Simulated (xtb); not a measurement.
# CH5AlN2O (SMILES N/C(O)=[N]/[AlH2]): GFN2-xTB

Aim: a geometry optimisation of CH5AlN2O. 

The results are computed with xtb 6.7.1.

2 further runs of the same task are left out: 2 set aside as unsound or not needed.

### Step 1. The system as given

CH5AlN2O has 10 atoms, charge 0, and is taken as a singlet. SMILES: `N/C(O)=[N]/[AlH2]`. All atoms were displaced at random from a relaxed shape. The run starts from this shape.

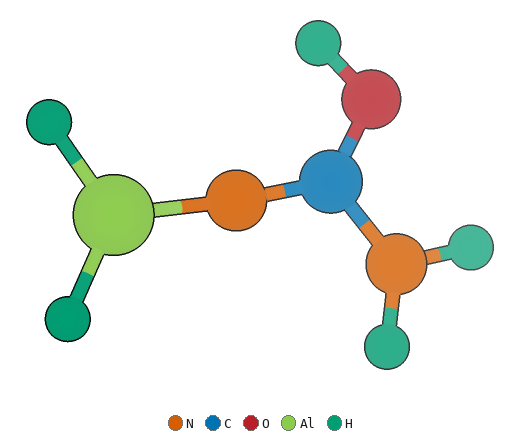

Viewed from a chosen angle; nitrogen orange, carbon blue, oxygen red, aluminium green, hydrogen teal.

### Step 2. A geometry optimisation at GFN2-xTB

Contents of xcontrol:

```
$opt
   hessian=lindh-d2
$end
```

Contents of mol.xyz:

```xyz
10

N     -1.20485     1.09900     0.71967
C     -0.70774    -0.12842     0.33878
O     -1.46905    -1.05002     0.58292
N      0.41473    -0.15382    -0.29470
Al     1.98788    -0.33013    -0.94777
H     -0.78576     2.10991     0.68556
H     -2.24923     1.11444     1.05019
H     -1.01926    -1.91078     0.28596
H      2.94826     0.84377    -1.16276
H      2.45298    -1.68586    -1.30730
```

The run is started by

```
$ xtb -o tight -I xcontrol --gfn 2 -- mol.xyz > xtb.out
```

The log of the run:

```text
* xtb version 6.7.1
   ID    Z sym.   atoms
    1    7 N      1, 4
    2    6 C      2
    3    8 O      3
    4   13 Al     5
    5    1 H      6-10

           -------------------------------------------------
          |                Calculation Setup                |
           -------------------------------------------------

          program call               : xtb -o tight -I xcontrol --gfn 2 -- mol.xyz
          coordinate file            : mol.xyz
          omp threads                :                     1

           -------------------------------------------------
          |                 G F N 2 - x T B                 |
           -------------------------------------------------

      * Hamiltonian:
        H0-scaling (s, p, d)           1.850000    2.230000    2.230000
        zeta-weighting                 0.500000
      * Dispersion:
        s8                             2.700000
        a1                             0.520000
        a2                             5.000000
        s9                             5.000000
      * Repulsion:
        kExp                           1.500000    1.000000
        rExp                           1.000000
      * Coulomb:
        alpha                          2.000000
        third order                    shell-resolved
        anisotropic                    true
        a3                             3.000000
        a5                             4.000000
        cn-shift                       1.200000
        cn-exp                         4.000000
        max-rad                        5.000000

          ...................................................
          :                      SETUP                      :
          :.................................................:
          :  # basis functions                  31          :
          :  # atomic orbitals                  30          :
          :  # shells                           16          :
          :  # electrons                        28          :
          :  max. iterations                   250          :
          :  Hamiltonian                  GFN2-xTB          :
          :  restarted?                      false          :
          :  GBSA solvation                  false          :
          :  PC potential                    false          :
          :  electronic temp.          300.0000000     K    :
          :  accuracy                    1.0000000          :
          :  -> integral cutoff          0.2500000E+02      :
          :  -> integral neglect         0.1000000E-07      :
          :  -> SCF convergence          0.1000000E-05 Eh   :
          :  -> wf. convergence          0.1000000E-03 e    :
          :  Broyden damping             0.4000000          :
          :  net charge                          0          :
          :  unpaired electrons                  0          :
          ...................................................

 iter      E             dE          RMSdq      gap      omega  full diag
   1    -15.7222959 -0.157223E+02  0.208E+01    3.03       0.0  T
   2    -15.8077795 -0.854836E-01  0.112E+01    4.25       1.0  T
   3    -15.8052008  0.257869E-02  0.669E+00    3.95       1.0  T
[... 8 lines of this table left out ...]
  12    -15.8328947 -0.726253E-09  0.193E-04    4.34     163.9  T

   *** convergence criteria satisfied after 12 iterations ***

         #    Occupation            Energy/Eh            Energy/eV
      -------------------------------------------------------------
         1        2.0000           -0.7590798             -20.6556
       ...           ...                  ...                  ...
         8        2.0000           -0.5177008             -14.0874
         9        2.0000           -0.4858279             -13.2200
        10        2.0000           -0.4416779             -12.0187
[... 8 lines of this table left out ...]
        19                         -0.0918799              -2.5002
       ...                                ...                  ...
        30                          1.1613716              31.6025
      -------------------------------------------------------------
                  HL-Gap            0.1594926 Eh            4.3400 eV
             Fermi-level           -0.2733635 Eh           -7.4386 eV

 SCC (total)                   0 d,  0 h,  0 min,  0.009 sec
 SCC setup                      ...        0 min,  0.000 sec (  1.319%)
 Dispersion                     ...        0 min,  0.000 sec (  0.691%)
 classical contributions        ...        0 min,  0.000 sec (  0.240%)
 integral evaluation            ...        0 min,  0.002 sec ( 17.385%)
 iterations                     ...        0 min,  0.004 sec ( 48.360%)
 molecular gradient             ...        0 min,  0.003 sec ( 30.093%)
 printout                       ...        0 min,  0.000 sec (  1.756%)

[... 3 lines left out ...]
         :: total energy             -15.672674305721 Eh    ::
[... 39 lines left out ...]
          :   energy convergence         0.1000000E-05 Eh   :
          :   grad. convergence          0.8000000E-03 Eh/α :
[... 26 lines left out ...]
 * total energy  :   -15.6726743 Eh     change       -0.5020162E-10 Eh
[... 16 lines left out ...]
 * total energy  :   -15.6991920 Eh     change       -0.2651773E-01 Eh
[... 16 lines left out ...]
 * total energy  :   -15.7055619 Eh     change       -0.6369891E-02 Eh
[... 16 lines left out ...]
 * total energy  :   -15.7054313 Eh     change        0.1305826E-03 Eh
[... 16 lines left out ...]
 * total energy  :   -15.7068519 Eh     change       -0.1420518E-02 Eh
[... 18 lines left out ...]
 * total energy  :   -15.7069488 Eh     change       -0.9694084E-04 Eh
[... 18 lines left out ...]
 * total energy  :   -15.7069893 Eh     change       -0.4053482E-04 Eh
[... 17 lines left out ...]
 * total energy  :   -15.7070024 Eh     change       -0.1302574E-04 Eh
[... 18 lines left out ...]
 * total energy  :   -15.7070188 Eh     change       -0.1646124E-04 Eh
[... 17 lines left out ...]
 * total energy  :   -15.7070280 Eh     change       -0.9130558E-05 Eh
[... 18 lines left out ...]
 * total energy  :   -15.7070526 Eh     change       -0.2463209E-04 Eh
[... 17 lines left out ...]
 * total energy  :   -15.7070574 Eh     change       -0.4811101E-05 Eh
[... 17 lines left out ...]
 * total energy  :   -15.7070598 Eh     change       -0.2391682E-05 Eh
[... 16 lines left out ...]
 * total energy  :   -15.7070605 Eh     change       -0.6896630E-06 Eh
[... 4 lines left out ...]
   *** GEOMETRY OPTIMIZATION CONVERGED AFTER 14 ITERATIONS ***
[... 2 lines left out ...]
 total energy gain   :        -0.0343862 Eh      -21.5776 kcal/mol
[... 15 lines left out ...]
 final structure:
[... 33 lines left out ...]
          |                Final Singlepoint                |
[... 18 lines left out ...]
          :  -> SCF convergence          0.1000000E-05 Eh   :
          :  -> wf. convergence          0.1000000E-03 e    :
[... 10 lines left out ...]
   *** convergence criteria satisfied after 3 iterations ***
[... 16 lines left out ...]
 SCC (total)                   0 d,  0 h,  0 min,  0.006 sec
 SCC setup                      ...        0 min,  0.000 sec (  1.571%)
 Dispersion                     ...        0 min,  0.000 sec (  0.672%)
 classical contributions        ...        0 min,  0.000 sec (  0.285%)
 integral evaluation            ...        0 min,  0.001 sec ( 23.459%)
 iterations                     ...        0 min,  0.002 sec ( 25.268%)
 molecular gradient             ...        0 min,  0.003 sec ( 46.385%)
 printout                       ...        0 min,  0.000 sec (  2.179%)

         :::::::::::::::::::::::::::::::::::::::::::::::::::::
         ::                     SUMMARY                     ::
         :::::::::::::::::::::::::::::::::::::::::::::::::::::
         :: total energy             -15.707060479642 Eh    ::
         :: gradient norm              0.000308968315 Eh/a0 ::
         :: HOMO-LUMO gap              4.281988215829 eV    ::
         ::.................................................::
         :: SCC energy               -15.874486360786 Eh    ::
         :: -> isotropic ES            0.072675561351 Eh    ::
         :: -> anisotropic ES          0.009126159467 Eh    ::
         :: -> anisotropic XC         -0.005114065254 Eh    ::
         :: -> dispersion             -0.005014940545 Eh    ::
         :: repulsion energy           0.167425881145 Eh    ::
         :: add. restraining           0.000000000000 Eh    ::
         :: total charge               0.000000000000 e     ::
         :::::::::::::::::::::::::::::::::::::::::::::::::::::

           -------------------------------------------------
          |                Property Printout                |
           -------------------------------------------------

    * Orbital Energies and Occupations

         #    Occupation            Energy/Eh            Energy/eV
      -------------------------------------------------------------
         1        2.0000           -0.7255391             -19.7429
         2        2.0000           -0.6732954             -18.3213
         3        2.0000           -0.6366461             -17.3240
[... 21 lines of this table left out ...]
        25                          0.2337280               6.3601
       ...                                ...                  ...
        30                          1.0463314              28.4721
      -------------------------------------------------------------
                  HL-Gap            0.1573602 Eh            4.2820 eV
             Fermi-level           -0.2863312 Eh           -7.7915 eV

     #   Z          covCN         q      C6AA      α(0)
     1   7 N        2.643    -0.266    26.901     7.703
     2   6 C        2.688     0.321    21.547     7.597
     3   8 O        1.662    -0.403    20.897     6.171
[... 6 lines of this table left out ...]
    10   1 H        0.882    -0.149     7.684     4.339

 Mol. C6AA /au·bohr⁶  :       1421.870199
 Mol. C8AA /au·bohr⁸  :      47349.512940
 Mol. α(0) /au        :         62.962644

Wiberg/Mayer (AO) data.
largest (>0.10) Wiberg bond orders for each atom

 ---------------------------------------------------------------------------
     #   Z sym  total        # sym  WBO       # sym  WBO       # sym  WBO
 ---------------------------------------------------------------------------
     1   7 N    3.346 --     2 C    1.218     6 H    0.945     7 H    0.943
                             4 N    0.135
     2   6 C    3.943 --     4 N    1.603     1 N    1.218     3 O    1.062
     3   8 O    2.133 --     2 C    1.062     8 H    0.872     4 N    0.105
     4   7 N    3.275 --     2 C    1.603     5 Al   1.357     1 N    0.135
                             3 O    0.105
     5  13 Al   3.300 --     4 N    1.357     9 H    0.901    10 H    0.900
     6   1 H    0.961 --     1 N    0.945
     7   1 H    0.962 --     1 N    0.943
     8   1 H    0.894 --     3 O    0.872
     9   1 H    0.979 --     5 Al   0.901
    10   1 H    0.977 --     5 Al   0.900
 ---------------------------------------------------------------------------

Topologies differ in total number of bonds
Writing topology from bond orders to xtbtopo.mol

molecular dipole:
                 x           y           z       tot (Debye)
 q only:       -0.994       0.374       0.472
   full:       -0.965       0.365       0.430       2.842
molecular quadrupole (traceless):
                xx          xy          yy          xz          yz          zz
 q only:       -3.876      -1.692       4.493       1.568       1.271      -0.617
  q+dip:       -3.288      -2.451       5.334       0.469       1.810      -2.046
   full:       -4.780      -2.783       2.610       3.727       0.965       2.170

           -------------------------------------------------
          |                Geometry Summary                 |
           -------------------------------------------------

      molecular mass/u    :       88.0447895
   center of mass at/Å    :        0.1274397      -0.1405848      -0.0569797
  moments of inertia/u·Å² :        0.4972395E+02   0.2414701E+03   0.2911862E+03
rotational constants/cm⁻¹ :        0.3390244E+00   0.6981251E-01   0.5789296E-01

 * 9 selected distances

     #   Z          #   Z                                           value/Å
     1   7 N        2   6 C                                       1.3510853
     2   6 C        3   8 O                                       1.3562615
     2   6 C        4   7 N                                       1.2624595
     4   7 N        5  13 Al                                      1.7473398 (max)
     1   7 N        6   1 H                                       1.0026403
     1   7 N        7   1 H                                       1.0039251
     3   8 O        8   1 H                                       0.9665845 (min)
     5  13 Al       9   1 H                                       1.5443176
     5  13 Al      10   1 H                                       1.5460157

 * 6 distinct bonds (by element types)

   Z      Z             #   av. dist./Å        max./Å        min./Å
   1 H    7 N           2     1.0032827     1.0039251     1.0026403
   6 C    7 N           2     1.3067724     1.3510853     1.2624595
   1 H    8 O           1     0.9665845     0.9665845     0.9665845
   6 C    8 O           1     1.3562615     1.3562615     1.3562615
   1 H   13 Al          2     1.5451667     1.5460157     1.5443176
   7 N   13 Al          1     1.7473398     1.7473398     1.7473398

optimized geometry written to: xtbopt.xyz

           -------------------------------------------------
          | TOTAL ENERGY              -15.707060479642 Eh   |
          | GRADIENT NORM               0.000308968315 Eh/α |
          | HOMO-LUMO GAP               4.281988215829 eV   |
           -------------------------------------------------

------------------------------------------------------------------------
------------------------------------------------------------------------
 total:
 * wall-time:     0 d,  0 h,  0 min,  0.137 sec
 *  cpu-time:     0 d,  0 h,  0 min,  0.137 sec
 * ratio c/w:     1.000 speedup
 SCF:
 * wall-time:     0 d,  0 h,  0 min,  0.009 sec
 *  cpu-time:     0 d,  0 h,  0 min,  0.009 sec
 * ratio c/w:     0.997 speedup
 ANC optimizer:
 * wall-time:     0 d,  0 h,  0 min,  0.112 sec
 *  cpu-time:     0 d,  0 h,  0 min,  0.112 sec
 * ratio c/w:     1.000 speedup
```

Standard error:

```text
normal termination of xtb
```

It also wrote xtbopt.xyz:

```text
10
 energy: -15.707060479642 gnorm: 0.000308968315 xtb: 6.7.1
N           -1.26841469070518        1.12549804279492        0.74662369936733
C           -0.70520049524536       -0.03014251358324        0.33103265275029
O           -1.52315401090364       -1.08804602797814        0.55738855073016
N            0.43759849954467       -0.13279254834656       -0.19553836432463
Al           2.01137276738316       -0.32902671377929       -0.92897037326539
H           -0.77785004430028        1.98721015322600        0.59801057222675
H           -2.20048433805681        1.12152645065751        1.11957920024309
H           -1.07618476077711       -1.89164819734914        0.25951710616927
H            2.93731813887423        0.87447436481569       -1.21026537839823
H            2.53295893418660       -1.72896301045782       -1.32682766549849
```

Wall time 0.17 s (1 thread of Intel Xeon at 2.70GHz, shared host).

The path in brief:

| step | energy from the first frame kept (eV) |
| --- | --- |
| 0 | 0.0000 |
| 1 | -0.7216 |
| 2 | -0.8949 |
| 3 | -0.8914 |
| 4 | -0.9300 |
| 5 | -0.9327 |
| 6 | -0.9338 |
| 7 | -0.9341 |
| 8 | -0.9346 |
| 9 | -0.9348 |
| 10 | -0.9355 |
| 11 | -0.9356 |
| 12 | -0.9357 |
| 13 | -0.9357 |

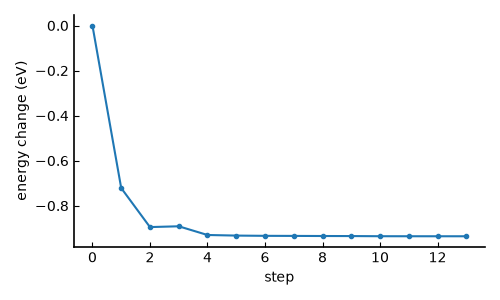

Energy along the run.

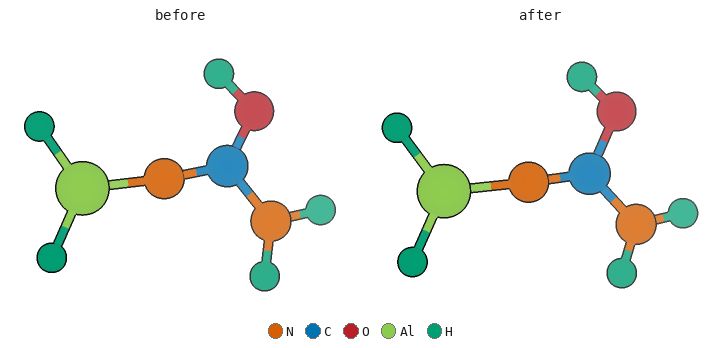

Before and after, at one scale.

After the run. Bond lengths: N1–C2 1.351 Å, C2–O3 1.356 Å, C2–N4 1.262 Å, N4–Al5 1.747 Å, N1–H6 1.003 Å, N1–H7 1.004 Å, O3–H8 0.967 Å, Al5–H9 1.544 Å, Al5–H10 1.546 Å. Some angles: N1–C2–O3 111.4°, N1–C2–N4 125.1°, O3–C2–N4 123.5°, C2–N4–Al5 178.2°, C2–N1–H6 119.0°, C2–N1–H7 119.9°, C2–O3–H8 108.6°, N4–Al5–H9 121.9°, N4–Al5–H10 120.9°, H6–N1–H7 120.8°.

### Step 3. Summary of results

At GFN2-xTB:

| quantity | value |
| --- | --- |
| total energy at the end | -15.70706 Eh |
| dipole moment | 2.84 D |
| HOMO energy | -9.93 eV |
| LUMO energy | -5.65 eV |
| HOMO–LUMO gap | 4.28 eV |
| dispersion energy | -13.17 kJ/mol |
| mean polarisability (D4 model) | 63.0 bohr³ |

What this shows: At the final geometry: Bond lengths: N1–C2 1.351 Å, C2–O3 1.356 Å, C2–N4 1.262 Å, N4–Al5 1.747 Å, N1–H6 1.003 Å, N1–H7 1.004 Å, O3–H8 0.967 Å, Al5–H9 1.544 Å, Al5–H10 1.546 Å. Some angles: N1–C2–O3 111.4°, N1–C2–N4 125.1°, O3–C2–N4 123.5°, C2–N4–Al5 178.2°, C2–N1–H6 119.0°, C2–N1–H7 119.9°, C2–O3–H8 108.6°, N4–Al5–H9 121.9°, N4–Al5–H10 120.9°, H6–N1–H7 120.8°. The optimisation took 14 steps and changed the energy by -0.936 eV.
